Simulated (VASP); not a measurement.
## Mo under biaxial strain in the (001) plane

How do stress and energy of Mo follow biaxial strain in the (001) plane?

Method: r2SCAN; plane waves and PAW (Mo_sv), in the first sound run; inputs show where later runs differ, in VASP 6.6.1.

**1. The structure**

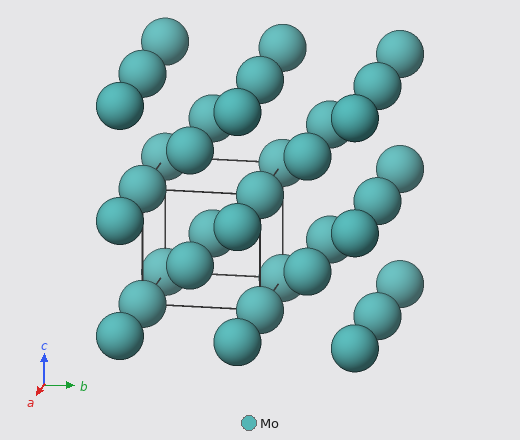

Start, viewed slightly off an axis; molybdenum teal. 2×2×2 cells are drawn. This picture shows the conventional cell, with its axes. Some periodic images of atoms are drawn too.

Coordinates:

```cif
data_structure
_symmetry_space_group_name_H-M 'Im-3m'
_symmetry_Int_Tables_number 229
_cell_length_a 3.1500
_cell_length_b 3.1500
_cell_length_c 3.1500
_cell_angle_alpha 90.000
_cell_angle_beta 90.000
_cell_angle_gamma 90.000
_cell_volume 31.26
loop_
_atom_site_label
_atom_site_type_symbol
_atom_site_symmetry_multiplicity
_atom_site_Wyckoff_symbol
_atom_site_fract_x
_atom_site_fract_y
_atom_site_fract_z
_atom_site_occupancy
Mo1 Mo 2 a 0.00000 0.00000 0.00000 1
```

**2. Relax the crystal, r2SCAN**

The series starts from the cell that this level prefers, so that zero strain is near zero stress.

Level: r2SCAN; plane waves and PAW (Mo_sv).

Contents of INCAR:

```
SYSTEM = Mo
PREC = Accurate
ENCUT = 450
EDIFF = 1E-07
NELM = 120
ISMEAR = 1
SIGMA = 0.15
LREAL = .FALSE.
ALGO = Normal
METAGGA = R2SCAN
LASPH = .TRUE.
NBANDS = 13
LORBIT = 11
LWAVE = .FALSE.
LCHARG = .FALSE.
KPAR = 8
IBRION = 2
NSW = 40
ISIF = 3
EDIFFG = -0.005
POTIM = 0.4
```

Contents of POSCAR:

```
Mo
1.0
   -1.5750000000      1.5750000000      1.5750000000
    1.5750000000     -1.5750000000      1.5750000000
    1.5750000000      1.5750000000     -1.5750000000
Mo
1
Direct
    0.0000000000      0.0000000000      0.0000000000
```

Contents of KPOINTS:

```
Automatic mesh
0
Gamma
26 26 26
0 0 0
```

Potentials, in the order of the species: Mo_sv (PBE family, release 64).

The run is started by

```
> mpirun -np 8 vasp_std
```

What it wrote:

```text
[banner, memory and clock lines left out]
running    8 mpi-ranks, on    1 nodes
[...]
|                                                                             |
|           W    W    AA    RRRRR   N    N  II  N    N   GGGG   !!!           |
|           W    W   A  A   R    R  NN   N  II  NN   N  G    G  !!!           |
|           W    W  A    A  R    R  N N  N  II  N N  N  G       !!!           |
|           W WW W  AAAAAA  RRRRR   N  N N  II  N  N N  G  GGG   !            |
|           WW  WW  A    A  R   R   N   NN  II  N   NN  G    G                |
|           W    W  A    A  R    R  N    N  II  N    N   GGGG   !!!           |
|                                                                             |
|     For optimal performance we recommend to set                             |
|       NCORE = 2 up to number-of-cores-per-socket                            |
|     NCORE specifies how many cores store one orbital (NPAR=cpu/NCORE).      |
|     This setting can greatly improve the performance of VASP for DFT.       |
[...]
DAV:   6    -0.260786801176E+02   -0.85495E-06   -0.29620E-07 13796   0.528E-03    0.401E-04
DAV:   7    -0.260786801403E+02   -0.22677E-07   -0.53583E-09  7083   0.939E-04
   2 F= -.26078680E+02 E0= -.26079063E+02  d E =0.851271E-03
 trial-energy change:    0.000851  1 .order    0.000829   -0.001463    0.003122
 step:   0.3129(harm=  0.3191)  dis= 0.00000  next Energy=   -26.079760 (dE=-0.228E-03)
[...]
N       E                     dE             d eps       ncg     rms          rms(c)
DAV:   1    -0.260928066497E+02   -0.14127E-01   -0.28752E-01 13421   0.722E+00    0.123E+00
DAV:   2    -0.260806620977E+02    0.12145E-01   -0.17077E-02 13351   0.169E+00    0.231E-01
DAV:   3    -0.260796317086E+02    0.10304E-02   -0.32569E-03 13896   0.709E-01    0.188E-01
DAV:   4    -0.260797542382E+02   -0.12253E-03   -0.51811E-05 13872   0.790E-02    0.138E-02
DAV:   5    -0.260797567856E+02   -0.25473E-05   -0.26225E-06 15086   0.197E-02    0.247E-03
DAV:   6    -0.260797563110E+02    0.47454E-06   -0.14841E-07 11031   0.405E-03    0.440E-04
DAV:   7    -0.260797563410E+02   -0.29977E-07   -0.71646E-09  6898   0.107E-03
   3 F= -.26079756E+02 E0= -.26080134E+02  d E =-.224930E-03
[...]
reached required accuracy - stopping structural energy minimisation
```

It took 45 s on 8 MPI ranks of Intel Xeon 6975P-C (Granite Rapids), shared host; peak memory 1.5 GiB.

The logs omit lines about the potential files and the build; timing stands in the text.

Parts of OUTCAR (step 2):

```text
  Total        0.0009270      0.0009270      0.0009270      0.0000000      0.0000000      0.0000000
  in kB        0.0946497      0.0946497      0.0946497      0.0000000      0.0000000      0.0000000
  external PRESSURE =       0.0946497 kB  Pullay stress =       0.0000000 kB

 POSITION                                       TOTAL-FORCE (eV/Angst)
 -----------------------------------------------------------------------------------
      0.00000      0.00000     -0.00000        -0.000000      0.000000      0.000000
 -----------------------------------------------------------------------------------
    total drift:                                0.000000     -0.000000      0.000000

  FREE ENERGIE OF THE ION-ELECTRON SYSTEM (eV)
  ---------------------------------------------------
  free  energy   TOTEN  =       -26.0797563410 eV

  energy  without entropy=      -26.0808903493  energy(sigma->0) =      -26.08013434

 reached required accuracy - stopping structural energy minimisation

[... 3 further parts left out ...]
[key lines of the parts left out:]
E-fermi :  12.4758
```

This run gave:

| Item | Value |
| --- | --- |
| energy(sigma→0) of the program | -26.0801 eV |
| stress, compression positive | xx, yy, zz 0.01, 0.01, 0.01 GPa |
| volume | 15.692 Å³ |
| ionic steps | 3 |

**3. Strain along the normal, r2SCAN**

One member in full: the plane is strained by -1.5 %, and the strain along the normal is moved by secant steps until the normal stress is under 0.012 GPa or five steps are spent; the atoms relax at each step.

This step took 4 runs, each at a new trial strain with the atoms of the one before; the last is shown.

Level: r2SCAN; plane waves and PAW (Mo_sv).

INCAR: that of step 2 with these lines changed.

```diff
@@ -15,7 +15,7 @@
 LCHARG = .FALSE.
-KPAR = 8
-IBRION = 2
-NSW = 40
-ISIF = 3
-EDIFFG = -0.005
-POTIM = 0.4
+KPAR = 2
+IBRION = 1
+NSW = 25
+ISIF = 2
+EDIFFG = -0.004
+POTIM = 0.3
```

Contents of POSCAR:

```
Mo
1.0
   -1.5534812000      1.5534812000      1.5929920350
    1.5534812000     -1.5534812000      1.5929920350
    1.5534812000      1.5534812000     -1.5929920350
Mo
1
Direct
    0.0000000000      0.0000000000      0.0000000000
```

KPOINTS is that of step 2.

The run is started by

```
> mpirun -np 2 vasp_std
```

What it wrote:

```text
[banner, memory and clock lines left out]
running    2 mpi-ranks, on    1 nodes
[...]
[... a notice as in an earlier step ...]

 LDA part: xc-table for (None), standard interpolation
 POSCAR, INCAR and KPOINTS ok, starting setup
[...]
entering main loop
       N       E                     dE             d eps       ncg     rms          rms(c)
DAV:   1     0.655780777167E+02    0.65578E+02   -0.76084E+03 35104   0.102E+03
DAV:   2    -0.313190187796E+02   -0.96897E+02   -0.93251E+02 39785   0.301E+02
DAV:   3    -0.323755801749E+02   -0.10566E+01   -0.10543E+01 38885   0.316E+01
DAV:   4    -0.323780317713E+02   -0.24516E-02   -0.24516E-02 38990   0.184E+00
[...]
DAV:  11    -0.260665822491E+02    0.25187E-04   -0.26886E-05 36495   0.620E-02    0.656E-03
DAV:  12    -0.260665825955E+02   -0.34639E-06   -0.15198E-07 36823   0.438E-03    0.399E-03
DAV:  13    -0.260665826244E+02   -0.28834E-07   -0.32870E-08 19950   0.235E-03
   1 F= -.26066583E+02 E0= -.26066803E+02  d E =-.260666E+02
 BRION: g(F)=  0.777E-61 g(S)=  0.000E+00
 reached required accuracy - stopping structural energy minimisation
```

Wall time 2.6 min (2 MPI ranks); peak memory 0.58 GiB; 5.1 min of CPU time.

OUTCAR, selected parts (step 3):

```text
  Total        0.8472752      0.8472752     -0.0003221      0.0000000     -0.0000000      0.0000000
  in kB       88.2773904     88.2773904     -0.0335547      0.0000000     -0.0000000      0.0000000
  external PRESSURE =      58.8404087 kB  Pullay stress =       0.0000000 kB

 POSITION                                       TOTAL-FORCE (eV/Angst)
 -----------------------------------------------------------------------------------
      0.00000      0.00000      0.00000         0.000000     -0.000000      0.000000
 -----------------------------------------------------------------------------------
    total drift:                                0.000000     -0.000000      0.000000

  FREE ENERGIE OF THE ION-ELECTRON SYSTEM (eV)
  ---------------------------------------------------
  free  energy   TOTEN  =       -26.0665826244 eV

  energy  without entropy=      -26.0672441371  energy(sigma->0) =      -26.06680313

[... 1 part as in an earlier step ...]

[... 3 further parts left out ...]
[key lines of the parts left out:]
E-fermi :  12.8175
```

Read from the output:

| Property | Result |
| --- | --- |
| energy(sigma→0) of the program | -26.0668 eV |
| stress, compression positive | xx, yy, zz 8.83, 8.83, 0.00 GPa |
| ionic steps | 1 |

**4. All members**

The other members went through these steps as far as the tables show, with the same cutoff and, step by step, the same mesh; 34 runs are not shown. The session took 3.1 core hours (wall time by ranks) on a shared machine.

```csv
in-plane strain (%),strain along the normal (%),"in-plane stress, tension positive (GPa)",energy above the unstrained row (meV/atom)
-2.000,1.382,-11.834,23.642
-1.500,1.005,-8.828,13.425
-1.000,0.650,-5.863,6.066
-0.500,0.317,-2.919,1.600
0,0.005,-0.016,0.000
0.500,-0.294,2.811,1.260
1.000,-0.587,?,?
1.500,-0.882,8.076,11.970
2.000,-1.183,10.470,21.071
```

**5. Stress from the known rows**

Fitting a parabola to the 8 known rows (e: strain in %) gives stress = − 0.1634 e² + 5.607 e − 0.02604 in GPa; the residuals are 0.055 GPa r.m.s.

At e = 1 this predicts 5.418 GPa.

**6. Checking the prediction**

The calculation gives 5.519 GPa, so the prediction is 0.101 GPa too low, within twice the residual of the fit.

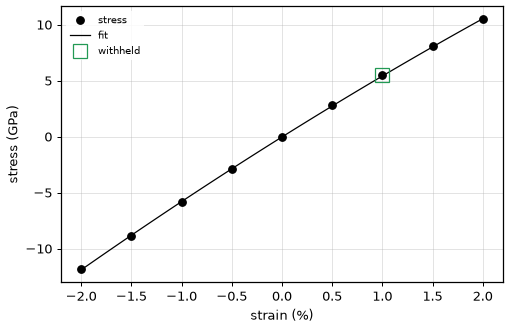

The rows, the fit and the withheld row.

Slopes at zero strain, from cubics through all rows: strain ratio -0.611, stress over strain 573 GPa.

**7. Outcome**

```json
{
 "error of the predicted stress": "-0.101 GPa",
 "ratio of normal to in-plane strain": "-0.611",
 "biaxial modulus": "573 GPa"
}
```

In words: As a check, the curvature of the energy gives 583 GPa for the same modulus (energy per volume = M × strain²), 2 % from the slope of the stress. The energy also has a linear term worth 0.15 GPa that the stress column lacks, a mark of the finite basis or of the smearing. These are static values: temperature and zero-point motion are left out. In a metal the slopes also depend on mesh and smearing, which were held through the series.

[Lines on the potential files, build, host, timing and source positions are cut from VASP's logs without a mark.]

[Logs are printed without paths, hosts, clocks, repeated set-up lines and the standing remarks that a program may print on its own settings, such as how far it seeks lower states.]

[Hosts, paths, dates, database ids (printed as entryN), source tags and the programs' standing remarks are cut or masked in the printed files.]

[In band tables of VASP the shares of atoms and orbitals are scaled to a sum of 1 inside the atoms' spheres.]
